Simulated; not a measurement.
Run report: Rn⁺, atomic calculation

System: Rn⁺ (Z = 86, 85 electrons) in the configuration [Xe] 4f14 5d10 6s2 6p5 (open shells shared over both j by 2j + 1). The speed of light is set to 274.072 atomic units.
Method: Dirac Kohn-Sham, PBE, spin-unpolarised, spherical densities, point nucleus (the in-house radial solver).

The input:
```
Z 86
configuration [Hg] 6p5 7s0 5f0
relativity Dirac
functional pbe,pbe
spin unpolarised
j_filling average
nucleus point
c 274.072
```

Energies in input and log are in hartree, lengths in bohr.

Hardware: 1 CPU thread, shared host.

Output:
```
1s1/2   1   2.0000       -3292.81968674
2s1/2   1   2.0000        -569.94076724
2p1/2   1   2.0000        -549.61240814
2p3/2   1   4.0000        -529.27507009
3s1/2   1   2.0000        -139.51704798
3p1/2   1   2.0000        -129.85690425
3p3/2   1   4.0000        -125.31931024
3d3/2   1   4.0000        -107.80511147
3d5/2   1   6.0000        -106.63110309
4s1/2   1   2.0000         -33.07991703
4p1/2   1   2.0000         -28.76330026
4p3/2   1   4.0000         -27.63667424
4d3/2   1   4.0000         -19.86240942
4d5/2   1   6.0000         -19.60143851
4f5/2   1   6.0000          -9.07909838
4f7/2   1   8.0000          -9.01113415
5s1/2   1   2.0000          -6.53032498
5p1/2   1   2.0000          -4.98016442
5p3/2   1   4.0000          -4.74495468
5d3/2   1   4.0000          -2.22102146
5d5/2   1   6.0000          -2.18014250
6s1/2   1   2.0000          -0.96851093
6p1/2   1   1.6667          -0.60463990
6p3/2   1   3.3333          -0.57587256
7s1/2   1   0.0000          -0.18933629
5f5/2   1   0.0000          -0.03586599
5f7/2   1   0.0000          -0.03582872
Etot -22239.59515902924
Ekin 23009.877815008957
Encl -53535.56899930031
Eh 8683.743435059801
Exc -397.64740979768544
err 4.05568185674087e-09
it 13
```

Orbitals:

```csv
orbital,occupation,energy (eV),⟨r⟩ (bohr),outer maximum (bohr)
1s,2,−89602.2,0.01701,0.0111
2s,2,−15508.9,0.07119,0.0611
2p1/2,2,−14955.7,0.05968,0.0467
2p3/2,4,−14402.3,0.06184,0.0485
3s,2,−3796.5,0.1797,0.167
3p1/2,2,−3533.6,0.1705,0.156
3p3/2,4,−3410.1,0.1743,0.160
3d3/2,4,−2933.5,0.1514,0.125
3d5/2,6,−2901.6,0.1527,0.126
4s,2,−900.150,0.3900,0.369
4p1/2,2,−782.689,0.3909,0.367
4p3/2,4,−752.032,0.3988,0.374
4d3/2,4,−540.484,0.3993,0.363
4d5/2,6,−533.382,0.4020,0.366
4f5/2,6,−247.055,0.4003,0.317
4f7/2,8,−245.205,0.4017,0.318
5s,2,−177.699,0.8388,0.785
5p1/2,2,−135.517,0.8863,0.817
5p3/2,4,−129.117,0.9051,0.834
5d3/2,4,−60.437,1.059,0.928
5d5/2,6,−59.325,1.067,0.934
6s,2,−26.355,2.014,1.80
6p1/2,1.667,−16.453,2.349,2.04
6p3/2,3.333,−15.670,2.411,2.09
```

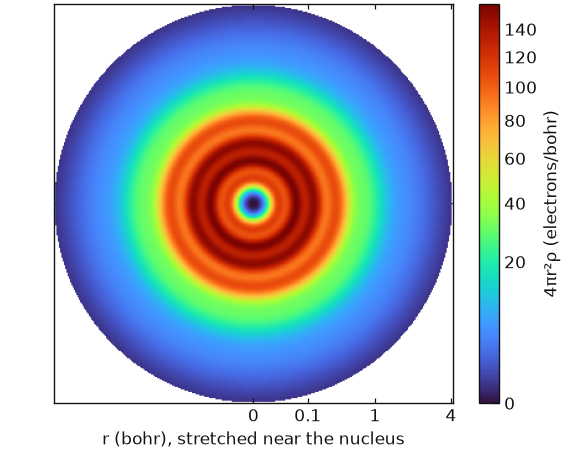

**Figure 1.** The radial density 4πr²ρ as a disc about the nucleus, with the radius drawn as r to the power 0.35. There are 4 maxima, at r = 0.0125, 0.0522, 0.135 and 0.334 bohr, parted by minima at 0.0220, 0.0893 and 0.241 bohr, inside which lie 1.9, 11.4 and 30.5 electrons. The configuration has 6 principal shells, so not every shell has a maximum of its own.

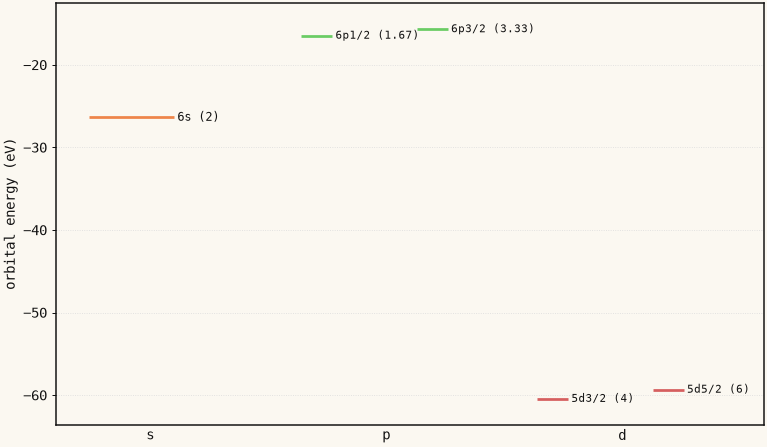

**Figure 2.** The outer levels are drawn by angular momentum (occupations in brackets, the lower j at the left of each column). The highest occupied level is 6p3/2 at −15.7 eV. From the top down the occupied levels run 6p3/2 (−15.7 eV), 6p1/2 (−16.5 eV), 6s (−26.4 eV), 5d5/2 (−59.3 eV), 5d3/2 (−60.4 eV). Spin-orbit splittings: 6p 0.783 eV, 5d 1.11 eV.

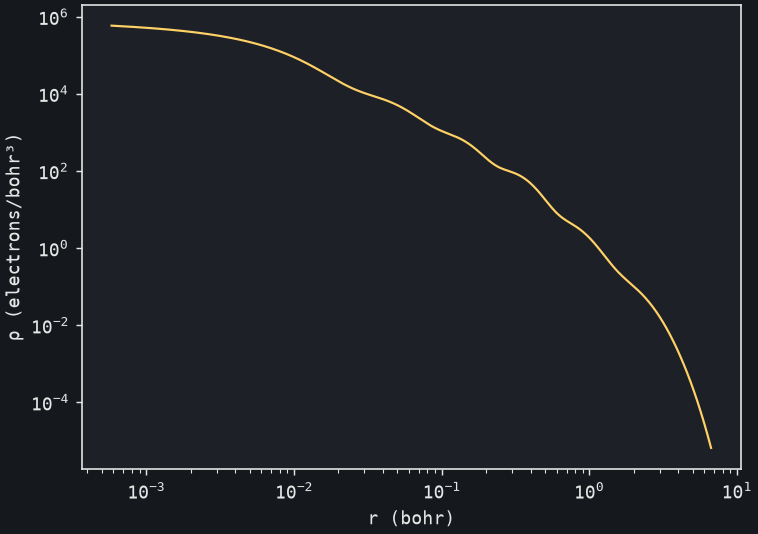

**Figure 3.** The electron density ρ(r) on a logarithmic scale. The density falls from 580000 electrons/bohr³ at the inner end (r = 0.00058 bohr) to 0.001 at r = 4.33 bohr, a common measure of the size of an atom or ion. The steps in the slope mark the shells; the radial density has its minima at 0.022, 0.089 and 0.24 bohr.

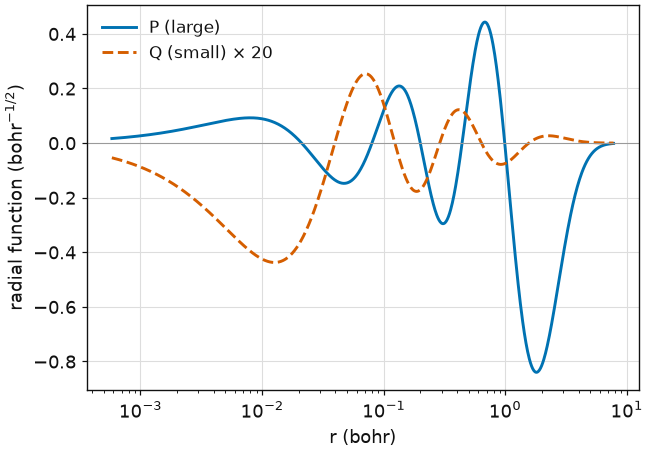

**Figure 4.** The large and small radial components of one occupied spinor. It is 6s1/2. The spinor has κ = −1: the large component has l = 0 and 5 radial nodes (r = 0.0211, 0.0800, 0.200, 0.441 and 0.988 bohr), the small one has l = 1. The small component carries 0.0036 % of the norm; ⟨r⟩ = 2.01 bohr and the eigenvalue is −26.4 eV. The nodes of P give n − l − 1 and its extent picks the shell; Q has as many nodes as P for κ < 0 and one more for κ > 0.

Results in brief:

| quantity | value |
| --- | --- |
| outcome | converged |
| total energy | −22239.5952 hartree |
| kinetic energy | 23009.8778 hartree |
| electron–nucleus energy | −53535.5690 hartree |
| Hartree energy | 8683.7434 hartree |
| exchange–correlation energy | −397.647410 hartree |
| radius at density 0.001 e/bohr³ | 4.33 bohr |
| SCF iterations | 13 |

Notes:

The speed of light is 2 times its true value, so the relativistic shifts and splittings are not those of the real element.

The run behind this needed 0.15 s of wall time on one thread (processor not recorded).
